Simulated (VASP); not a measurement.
# HCl on Si(100), buckled dimers, part 3 of 10

Aim: how strongly HCl binds to Si(100), buckled dimers, and how it shifts the vacuum level. The molecule starts over a lower dimer atom site, upright.

VASP 6.6.1, plane waves and PAW; the level of theory is named at each step.

So far. Step 2 (Surface relaxation): The run ended after 22 ionic steps, 1.099 eV below its first step, once the forces on the free atoms met EDIFFG = -0.03.

## (3) Vacuum level and density of states (continued)

Level of this step: PBE with D3(BJ); plane waves and PAW (Si, H) (VASP).

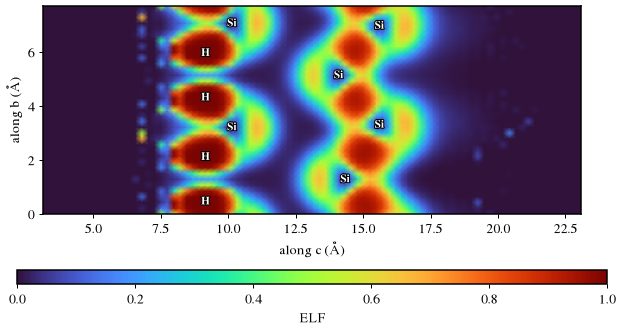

ELF in the cb plane at fractional x = 0.000, with atoms of Si and H within 0.2 Å of it. It is the smooth field of the valence electrons, not physical close to the nuclei. The map starts off the cell's origin, so that atoms lie inside it. The far vacuum is left out of the map.

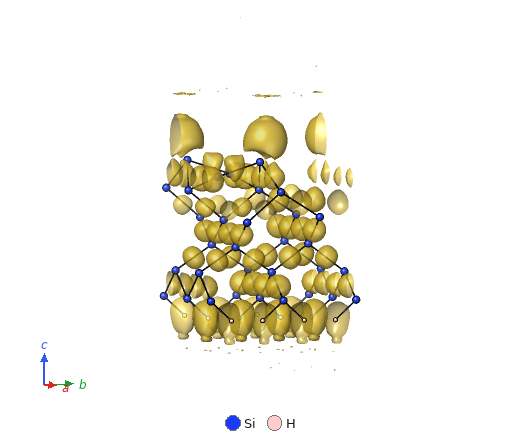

Surface of ELF = 0.85.

The map of layer states is cut here 0.5 eV above the Fermi level, so it leaves out the states above that.

The vacuum level lies 5.14 eV above the highest filled level at the upper face; the two faces differ by 0.09 eV, the step that the slab's dipole of 0.029 e·Å makes.

VASP counts the dipole in electrons times Å, so a positive number points the physical dipole along −c.

The program found no field-free point at its default tolerance, but its printed level agrees with the flat part of the planar average.

## (4) The free molecule

This step: PBE with D3(BJ); plane waves and PAW (H, Cl) (VASP 6.6.1).

System of this step: HCl. The cell holds 2 atoms: 1 H and 1 Cl. Its edges and angles: a = 11.000 Å, b = 11.500 Å, c = 14.000 Å, α = 90.0°, β = 90.0°, γ = 90.0°. Vacuum lies along a, b and c.

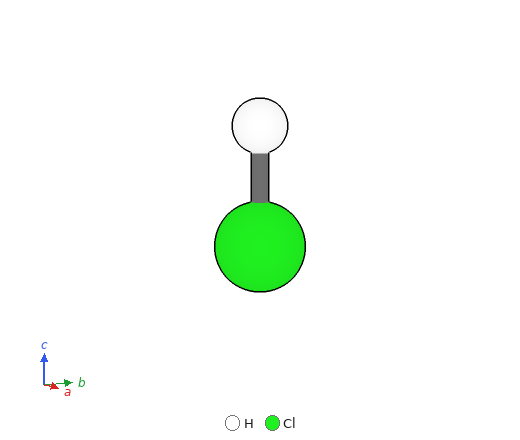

The cell of this step (hydrogen white, chlorine green).

The adsorption energy needs the molecule on its own, relaxed in a large box with the same cutoff and functional.

Contents of INCAR:

```
SYSTEM = HCl
PREC = Normal
ENCUT = 300
EDIFF = 1E-05
NELM = 120
ISMEAR = 0
SIGMA = 0.01
LREAL = Auto
ALGO = Fast
GGA = PE
IVDW = 12
NBANDS = 10
LORBIT = 11
LWAVE = .FALSE.
LCHARG = .FALSE.
NCORE = 8
IBRION = 2
NSW = 40
ISIF = 2
EDIFFG = -0.03
POTIM = 0.4
MAXMIX = 40
ISYM = 0
```

Contents of POSCAR:

```
HCl
1.0
   11.0000000000      0.0000000000      0.0000000000
    0.0000000000     11.5000000000      0.0000000000
    0.0000000000      0.0000000000     14.0000000000
H Cl
1 1
Direct
    0.5000000000      0.5000000000      0.5457135000
    0.5000000000      0.5000000000      0.4542865000
```

Contents of KPOINTS:

```
Automatic mesh
0
Gamma
1 1 1
0 0 0
```

The projector-augmented-wave data sets are H and Cl (PBE family, release 64).

Started as:

```sh
$ mpirun -np 8 vasp_gam
```

The program printed:

```text
[banner, memory and clock lines left out]
running    8 mpi-ranks, on    1 nodes
 distrk:  each k-point on    8 cores,    1 groups
 distr:  one band on    8 cores,    1 groups

 POSCAR found type information on POSCAR H Cl
 POSCAR found :  2 types and       2 ions
 [... a notice as in an earlier step ...]

|                                                                             |
|               ----> ADVICE to this user running VASP <----                  |
|                                                                             |
|     You have a (more or less) 'small supercell' and for smaller cells       |
|     it is recommended to use the reciprocal-space projection scheme!        |
|     The real-space optimization is not efficient for small cells and it     |
|     is also less accurate ...                                               |
|     Therefore, set LREAL=.FALSE. in the INCAR file.                         |
|                                                                             |

 LDA part: xc-table for (Slater+PW92), standard interpolation
 POSCAR, INCAR and KPOINTS ok, starting setup
 FFT: planning ... GRIDC
 FFT: planning ... GRID_SOFT
 FFT: planning ... GRID
 WAVECAR not read
 entering main loop
       N       E                     dE             d eps       ncg     rms          rms(c)
DAV:   1     0.606640393370E+02    0.60664E+02   -0.12120E+03    28   0.237E+02
DAV:   2     0.603911703660E+01   -0.54625E+02   -0.54529E+02    38   0.504E+01
DAV:   3    -0.593499976558E+01   -0.11974E+02   -0.11961E+02    24   0.437E+01
DAV:   4    -0.628342356414E+01   -0.34842E+00   -0.34831E+00    20   0.948E+00
DAV:   5    -0.628755019936E+01   -0.41266E-02   -0.41265E-02    24   0.934E-01    0.766E+00
RMM:   6    -0.612355579427E+01    0.16399E+00   -0.18037E-01    20   0.200E+00    0.474E+00
RMM:   7    -0.607386550073E+01    0.49690E-01   -0.31205E-01    20   0.259E+00    0.737E-01
RMM:   8    -0.606579762210E+01    0.80679E-02   -0.47408E-02    20   0.119E+00    0.166E-01
RMM:   9    -0.606673598948E+01   -0.93837E-03   -0.20589E-03    20   0.319E-01    0.106E-01
RMM:  10    -0.607101872996E+01   -0.42827E-02   -0.43664E-03    20   0.291E-01    0.176E-01
RMM:  11    -0.607123768351E+01   -0.21895E-03   -0.15745E-03    20   0.209E-01    0.286E-02
RMM:  12    -0.607322560195E+01   -0.19879E-02   -0.47643E-04    20   0.121E-01    0.153E-02
RMM:  13    -0.607392276185E+01   -0.69716E-03   -0.27134E-04    20   0.612E-02    0.317E-02
RMM:  14    -0.607487051718E+01   -0.94776E-03   -0.28617E-04    20   0.684E-02    0.170E-02
RMM:  15    -0.607502215479E+01   -0.15164E-03   -0.31282E-05    18   0.273E-02    0.147E-02
RMM:  16    -0.607526702369E+01   -0.24487E-03   -0.22623E-05    19   0.196E-02    0.132E-02
RMM:  17    -0.607532617591E+01   -0.59152E-04   -0.19023E-05    18   0.201E-02    0.666E-03
RMM:  18    -0.607536079765E+01   -0.34622E-04   -0.21390E-06    16   0.766E-03    0.630E-03
RMM:  19    -0.607536713978E+01   -0.63421E-05   -0.26417E-06    16   0.807E-03
   1 F= -.60842553E+01 E0= -.60842553E+01  d E =-.608426E+01
 curvature:   0.00 expect dE= 0.000E+00 dE for cont linesearch  0.000E+00
 trial: gam= 0.00000 g(F)=  0.567E-02 g(S)=  0.000E+00 ort = 0.000E+00 (trialstep = 0.100E+01)
 search vector abs. value=  0.567E-02
 bond charge predicted
       N       E                     dE             d eps       ncg     rms          rms(c)
DAV:   1    -0.607414063005E+01    0.12202E-02   -0.32696E-01    20   0.314E+00    0.711E-01
RMM:   2    -0.607587277852E+01   -0.17321E-02   -0.15597E-02    20   0.794E-01    0.260E-01
RMM:   3    -0.607337923213E+01    0.24935E-02   -0.71340E-03    20   0.442E-01    0.837E-02
RMM:   4    -0.607436903271E+01   -0.98980E-03   -0.12652E-03    20   0.218E-01    0.700E-02
RMM:   5    -0.607454693887E+01   -0.17791E-03   -0.45807E-04    20   0.120E-01    0.775E-02
RMM:   6    -0.607454371363E+01    0.32252E-05   -0.73470E-05    20   0.524E-02
   2 F= -.60834309E+01 E0= -.60834309E+01  d E =0.824450E-03
 trial-energy change:    0.000824  1 .order    0.000782   -0.005673    0.007238
 step:   0.4346(harm=  0.4394)  dis= 0.00455  next Energy=    -6.085485 (dE=-0.123E-02)
 bond charge predicted
       N       E                     dE             d eps       ncg     rms          rms(c)
DAV:   1    -0.607638473044E+01   -0.18378E-02   -0.10360E-01    22   0.176E+00    0.364E-01
RMM:   2    -0.607648459070E+01   -0.99860E-04   -0.28102E-03    20   0.383E-01    0.138E-01
RMM:   3    -0.607655084466E+01   -0.66254E-04   -0.40579E-04    20   0.136E-01    0.645E-03
RMM:   4    -0.607658010338E+01   -0.29259E-04   -0.59439E-05    20   0.565E-02    0.384E-03
RMM:   5    -0.607658735156E+01   -0.72482E-05   -0.15301E-05    17   0.271E-02
   3 F= -.60854751E+01 E0= -.60854751E+01  d E =-.121975E-02
 curvature:  -0.22 expect dE=-0.566E-07 dE for cont linesearch -0.566E-07
 trial: gam= 0.00000 g(F)=  0.258E-06 g(S)=  0.000E+00 ort =-0.382E-04 (trialstep = 0.887E+00)
 search vector abs. value=  0.258E-06
 reached required accuracy - stopping structural energy minimisation
```

The job ended after 4.4 s (8 MPI ranks of Intel Xeon Platinum 8259CL at 2.50GHz (Skylake/Cascade Lake), shared host; peak memory 1.2 GiB; 30 s of CPU time).

Parts of OUTCAR (step 4):

```text
 Found      1 irreducible k-points:

   k-points           NKPTS =      1   k-points in BZ     NKDIM =      1   number of bands    NBANDS=     10

   dimension x,y,z NGX =    48 NGY =   50 NGZ =   60
   dimension x,y,z NGXF=    96 NGYF=  100 NGZF=  120

   ENCUT  =  300.0 eV  22.05 Ry    4.70 a.u.  15.53 16.24 19.77*2*pi/ulx,y,z

   NELECT =       8.0000    total number of electrons

 Edisp (eV)   -0.00889

 E-fermi :  -7.8349

 k-point     1 :       0.0000    0.0000    0.0000
  band No.  band energies     occupation
      1     -21.0649      2.00000
      2     -11.6099      2.00000
      3      -7.8999      2.00000
      4      -7.8999      2.00000
      5      -1.0784      0.00000
      6       0.0907      0.00000
      7       0.5733      0.00000
      8       0.6289      0.00000
      9       0.9010      0.00000
    ...

 Edisp (eV)   -0.00889

  Total      -0.25256    -0.24884    -0.24399     0.00001     0.00001    -0.00001
  in kB      -0.22848    -0.22512    -0.22073     0.00001     0.00000    -0.00001
  external pressure =       -0.22 kB  Pullay stress =        0.00 kB

  energy-cutoff  :      300.00
  volume of cell :     1771.00
      direct lattice vectors                 reciprocal lattice vectors
    11.000000000  0.000000000  0.000000000     0.090909091  0.000000000  0.000000000
     0.000000000 11.500000000  0.000000000     0.000000000  0.086956522  0.000000000
     0.000000000  0.000000000 14.000000000     0.000000000  0.000000000  0.071428571

 POSITION                                       TOTAL-FORCE (eV/Angst)
 -----------------------------------------------------------------------------------
      5.50000      5.75000      7.64454         0.000042     -0.000014     -0.001826
      5.50000      5.75000      6.35546        -0.000042      0.000014      0.001826
 -----------------------------------------------------------------------------------
    total drift:                               -0.000089      0.000032      0.003537

  FREE ENERGIE OF THE ION-ELECTRON SYSTEM (eV)
  ---------------------------------------------------
  free  energy   TOTEN  =        -6.0854750735 eV

  energy  without entropy=       -6.0854750735  energy(sigma->0) =       -6.08547507

 total charge
# of ion       s       p       d       tot
------------------------------------------
    1        0.546   0.046   0.000   0.592
    2        1.598   3.554   0.000   5.152
--------------------------------------------------
tot          2.144   3.600   0.000   5.744

[... 1 part as in an earlier step ...]

[... 3 further parts left out ...]
```

CONTCAR:

```
HCl
   1.00000000000000
    11.0000000000000000    0.0000000000000000    0.0000000000000000
     0.0000000000000000   11.5000000000000000    0.0000000000000000
     0.0000000000000000    0.0000000000000000   14.0000000000000000
  H               Cl
     1     1
Direct
     0.5000000775820591    0.4999999727759563    0.5460383045591651
     0.4999999224179409    0.5000000272240437    0.4539616954408348
```

Step by step:

| step | energy less that of the first step (eV) | largest force (eV/Å) |
| --- | --- | --- |
| 1 | 0.0000 | 0.2711 |
| 2 | 0.0008 | 0.3459 |
| 3 | -0.0012 | 0.0018 |

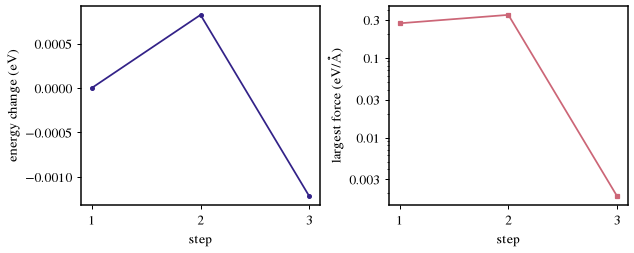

Energy and largest force along the relaxation.

This step gave:

* electronic cycles: 30
* electrons: 8
* free energy (TOTEN): -6.085 eV
* gap between the highest filled and lowest empty level: 6.821 eV

The run ended after 3 ionic steps, 0.001 eV below its first step, once the forces on the free atoms met EDIFFG = -0.03.

Energy at zero smearing: -6.08548 eV.

(Continued in part 4 of 10.)

[Lines on the potential files, build, host, timing and source positions are cut from VASP's logs without a mark.]

[Logs are printed without paths, hosts, clocks, repeated set-up lines and the standing remarks that a program may print on its own settings, such as how far it seeks lower states.]

[Hosts, paths, dates, database ids (printed as entryN), source tags and the programs' standing remarks are cut or masked in the printed files.]

[Runs that stopped without an error message from VASP are left out.]

[In band tables of VASP the shares of atoms and orbitals are scaled to a sum of 1 inside the atoms' spheres.]
